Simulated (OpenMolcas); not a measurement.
## Single-point calculation, with input and output: C₄H₁₂MoO (part 1 of 2)

- system: C₄H₁₂MoO, SMILES [CH3][Mo]([CH3])([CH3])([CH3])=[O]
- method: B3LYP/ANO-RCC-VDZP, RKS, DKH2 (OpenMolcas 26.06)

The geometry comes from this level: GFN2-xTB.

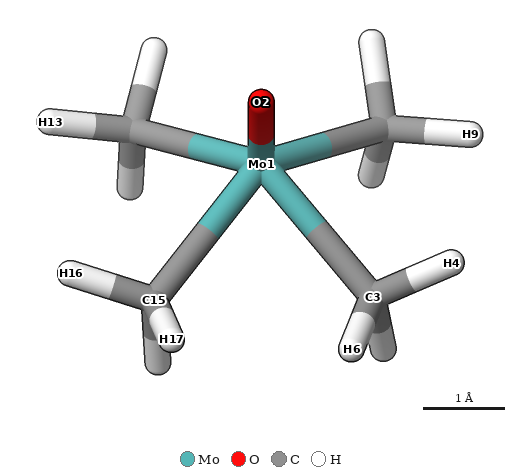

*The structure as given in the input (stick view, seen at a tilt; atoms are numbered from 1 in the order of the input). Sticks mark near contacts.*

### Summary

- outcome: converged
- total energy: −4283.085194 hartree
- basis functions: 173
- HOMO: −7.38 eV
- LUMO: −3.64 eV
- dipole moment: 2.30 debye
- hardware: 1 thread of Arm Neoverse N1, 90 GiB of memory available, host not shared
- wall time: 4.1 min
- peak memory: 0.38 GiB

### Input file
```
&GATEWAY
 Coord = mol.xyz
 Basis = ANO-RCC-VDZP
 Group = NoSym
 RICD

&SEWARD

&SCF
 KSDFT = B3LYP
 Iterations = 100
 RS-RFO
 PrOrbitals = 0
```

### File mol.xyz
```
18

Mo    -0.113210     0.109280     0.697180
O      0.125730    -0.154870     2.310910
C      1.956920    -0.044350    -0.031110
H      2.548540     0.748770     0.433960
H      2.012940     0.104140    -1.117460
H      2.478200    -0.976510     0.187430
C      0.130070     2.085760    -0.109390
H     -0.077970     2.087720    -1.195580
H      1.042150     2.674800     0.014840
H     -0.666050     2.694230     0.364550
C     -2.090620    -0.109750    -0.106770
H     -2.618530     0.815960     0.202870
H     -2.746100    -0.924610     0.213520
H     -2.113750    -0.128800    -1.210190
C      0.023350    -1.955380    -0.056900
H     -0.877680    -2.519240     0.194370
H      0.857170    -2.523290     0.356750
H      0.128820    -1.983840    -1.148990
```

Run as:
```bash
export MOLCAS_MEM=8000
pymolcas job.input > job.log
```

### What the program printed
```
--- Start Module: gateway ---

                                              &GATEWAY

                       available to each process: 8.0 GB of memory, 1 thread

++    Symmetry information:
      ---------------------

                    Character Table for C1

                             E
                    a        1  x, y, xy, Rz, z, xz, Ry, yz, Rx, I
--

++    Basis set information:
      ----------------------

      Basis set label: MO.ANO-RCC...6S5P3D1F.

      Electronic valence basis set:
      ------------------
      Associated Effective Charge  42.000000 au
      Associated Actual Charge     42.000000 au
      Nuclear Model: Point charge

      Shell  nPrim  nBasis  Cartesian Spherical Contaminant
         s      21       6        X
         p      18       5        X
         d      13       3                 X
         f       6       1                 X

      Basis set label: O.ANO-RCC...3S2P1D.

      Electronic valence basis set:
      ------------------
      Associated Effective Charge   8.000000 au
      Associated Actual Charge      8.000000 au
      Nuclear Model: Point charge

      Shell  nPrim  nBasis  Cartesian Spherical Contaminant
         s      14       3        X
         p       9       2        X
         d       4       1                 X

      Basis set label: C.ANO-RCC...3S2P1D.

      Electronic valence basis set:
      ------------------
      Associated Effective Charge   6.000000 au
      Associated Actual Charge      6.000000 au
      Nuclear Model: Point charge

      Shell  nPrim  nBasis  Cartesian Spherical Contaminant
         s      14       3        X
         p       9       2        X
         d       4       1                 X

      Basis set label: H.ANO-RCC...2S1P.

      Electronic valence basis set:
      ------------------
      Associated Effective Charge   1.000000 au
      Associated Actual Charge      1.000000 au
      Nuclear Model: Point charge

      Shell  nPrim  nBasis  Cartesian Spherical Contaminant
         s       8       2        X
         p       4       1        X

      Basis set label: C.ANO-RCC...3S2P1D.

      Electronic valence basis set:
      ------------------
      Associated Effective Charge   6.000000 au
      Associated Actual Charge      6.000000 au
      Nuclear Model: Point charge

      Shell  nPrim  nBasis  Cartesian Spherical Contaminant
         s      14       3        X
         p       9       2        X
         d       4       1                 X

      Basis set label: H.ANO-RCC...2S1P.

      Electronic valence basis set:
      ------------------
      Associated Effective Charge   1.000000 au
      Associated Actual Charge      1.000000 au
      Nuclear Model: Point charge

      Shell  nPrim  nBasis  Cartesian Spherical Contaminant
         s       8       2        X
         p       4       1        X

      Basis set label: C.ANO-RCC...3S2P1D.

      Electronic valence basis set:
      ------------------
      Associated Effective Charge   6.000000 au
      Associated Actual Charge      6.000000 au
      Nuclear Model: Point charge

      Shell  nPrim  nBasis  Cartesian Spherical Contaminant
         s      14       3        X
         p       9       2        X
         d       4       1                 X

      Basis set label: H.ANO-RCC...2S1P.

      Electronic valence basis set:
      ------------------
      Associated Effective Charge   1.000000 au
      Associated Actual Charge      1.000000 au
      Nuclear Model: Point charge

      Shell  nPrim  nBasis  Cartesian Spherical Contaminant
         s       8       2        X
         p       4       1        X

      Basis set label: C.ANO-RCC...3S2P1D.

      Electronic valence basis set:
      ------------------
      Associated Effective Charge   6.000000 au
      Associated Actual Charge      6.000000 au
      Nuclear Model: Point charge

      Shell  nPrim  nBasis  Cartesian Spherical Contaminant
         s      14       3        X
         p       9       2        X
         d       4       1                 X

      Basis set label: H.ANO-RCC...2S1P.

      Electronic valence basis set:
      ------------------
      Associated Effective Charge   1.000000 au
      Associated Actual Charge      1.000000 au
      Nuclear Model: Point charge

      Shell  nPrim  nBasis  Cartesian Spherical Contaminant
         s       8       2        X
         p       4       1        X
--

++    Molecular structure info:
      -------------------------

                    ************************************************
                    **** Cartesian Coordinates / bohr, angstrom ****
                    ************************************************

     Center  Label                x              y              z                     x              y              z
        1      MO1             -0.213936       0.206509       1.317479             -0.113210       0.109280       0.697180
        2      O2               0.237595      -0.292662       4.366987              0.125730      -0.154870       2.310910
        3      C3               3.698043      -0.083809      -0.058789              1.956920      -0.044350      -0.031110
        4      H4               4.816043       1.414970       0.820066              2.548540       0.748770       0.433960
        5      H5               3.803905       0.196796      -2.111693              2.012940       0.104140      -1.117460
        6      H6               4.683119      -1.845336       0.354191              2.478200      -0.976510       0.187430
        7      C7               0.245797       3.941515      -0.206717              0.130070       2.085760      -0.109390
        8      H8              -0.147342       3.945219      -2.259319             -0.077970       2.087720      -1.195580
        9      H9               1.969378       5.054639       0.028044              1.042150       2.674800       0.014840
       10      H10             -1.258652       5.091357       0.688900             -0.666050       2.694230       0.364550
       11      C11             -3.950699      -0.207397      -0.201766             -2.090620      -0.109750      -0.106770
       12      H12             -4.948305       1.541941       0.383369             -2.618530       0.815960       0.202870
       13      H13             -5.189377      -1.747260       0.403494             -2.746100      -0.924610       0.213520
       14      H14             -3.994409      -0.243397      -2.286928             -2.113750      -0.128800      -1.210190
       15      C15              0.044125      -3.695133      -0.107525              0.023350      -1.955380      -0.056900
       16      H16             -1.658575      -4.760674       0.367306             -0.877680      -2.519240       0.194370
       17      H17              1.619817      -4.768327       0.674160              0.857170      -2.523290       0.356750
       18      H18              0.243435      -3.748914      -2.171276              0.128820      -1.983840      -1.148990

                    *************************************************
                    **** InterNuclear Distances / bohr, angstrom ****
                    *************************************************

     Atom centers         bohr        angstrom
    6 H6        3 C3      2.060074        1.090144
   17 H17      15 C15     2.060481        1.090360
   16 H16      15 C15     2.063984        1.092213
    9 H9        7 C7      2.065161        1.092836
    4 H4        3 C3      2.066071        1.093318
   13 H13      11 C11     2.066843        1.093726
   18 H18      15 C15     2.074050        1.097540
    5 H5        3 C3      2.074695        1.097882
   14 H14      11 C11     2.085930        1.103827
    8 H8        7 C7      2.089915        1.105935
   10 H10       7 C7      2.094667        1.108450
   12 H12      11 C11     2.097089        1.109732
    2 O2        1 MO1     3.122907        1.652571
   17 H17      16 H16     3.292730        1.742437
   10 H10       9 H9      3.295187        1.743738
    6 H6        4 H4      3.296105        1.744224
   13 H13      12 H12     3.298085        1.745271
   14 H14      13 H13     3.305741        1.749323
    9 H9        8 H8      3.308072        1.750557
    6 H6        5 H5      3.320227        1.756989
   18 H18      17 H17     3.321165        1.757485
   18 H18      16 H16     3.329519        1.761906
    5 H5        4 H4      3.332204        1.763326
   14 H14      12 H12     3.350796        1.773165
   10 H10       8 H8      3.352705        1.774175
   11 C11       1 MO1     4.054975        2.145801
    7 C7        1 MO1     4.060148        2.148538
    3 C3        1 MO1     4.157160        2.199874
   15 C15       1 MO1     4.161736        2.202296
   17 H17       6 H6      4.246184        2.246984
   16 H16      13 H13     4.642040        2.456462
    9 H9        4 H4      4.688069        2.480819
   12 H12       1 MO1     5.007014        2.649598
   15 C15       6 H6      5.015496        2.654086
   10 H10       1 MO1     5.034708        2.664252
   12 H12      10 H10     5.128863        2.714078
   16 H16      11 C11     5.129328        2.714323
   15 C15       3 C3      5.137621        2.718712
    8 H8        1 MO1     5.174541        2.738249
   17 H17       3 C3      5.176963        2.739531
    4 H4        1 MO1     5.196969        2.750117
   14 H14       1 MO1     5.242722        2.774329
   16 H16       1 MO1     5.259536        2.783226
    5 H5        1 MO1     5.282269        2.795256
   18 H18       1 MO1     5.293957        2.801441
   15 C15      11 C11     5.303942        2.806725
    7 C7        3 C3      5.305009        2.807290
   18 H18       5 H5      5.314991        2.812572
    7 C7        4 H4      5.322110        2.816340
   17 H17       1 MO1     5.340927        2.826297
    6 H6        1 MO1     5.396216        2.855554
    9 H9        3 C3      5.422129        2.869267
   13 H13       1 MO1     5.422877        2.869663
    8 H8        5 H5      5.448378        2.883157
   18 H18       6 H6      5.450908        2.884496
   18 H18       3 C3      5.461677        2.890195
    9 H9        1 MO1     5.471185        2.895227
   18 H18      14 H14     5.501031        2.911020
    7 C7        5 H5      5.505633        2.913455
   15 C15      13 H13     5.607575        2.967401
    9 H9        5 H5      5.616280        2.972008
    3 C3        2 O2      5.621905        2.974984
   15 C15       2 O2      5.624544        2.976381
--

            Nuclear Potential Energy            609.28619874 au

--- Stop Module: gateway /rc=_RC_ALL_IS_WELL_ ---
--- Module gateway spent 9 seconds ---

--- Start Module: seward ---

                                              &SEWARD

                       available to each process: 8.0 GB of memory, 1 thread

               SEWARD will generate:
                  Multipole Moment integrals up to order  2
                  Kinetic Energy integrals
                  Nuclear Attraction integrals (point charge)
                  One-Electron Hamiltonian integrals
                  Velocity integrals
                  Relativistic Douglas-Kroll-Hess integrals:
                    - Parametrization         : EXP
                    - DKH order of Hamiltonian: 2
                    - DKH order of Properties : 0
                         - multipole moment operators
                         - electric potential operators
                         - contact operators
                  Orbital angular momentum around ( -0.0963   0.0870   1.0735 )
                  Velocity quadrupole around ( -0.0963   0.0870   1.0735 )
                  Atomic mean-field integrals
                  RI decomposed two-electron repulsion integrals stored Cholesky style
                   - acCD auxiliary basis
                   - CD Threshold:   1.00E-04

                   Integrals are discarded if absolute value <: 1.00E-14
                   Integral cutoff threshold is set to       <: 1.00E-16

            Nuclear Potential Energy            609.28619874 au

      Basis set specifications :
      Symmetry species         a
      Basis functions          173

--- Stop Module: seward /rc=_RC_ALL_IS_WELL_ ---
--- Module seward spent 22 seconds ---

--- Start Module: scf ---

                                                &SCF

                       available to each process: 8.0 GB of memory, 1 thread

++    Input section:
      --------------

      Header of the integral files:
```
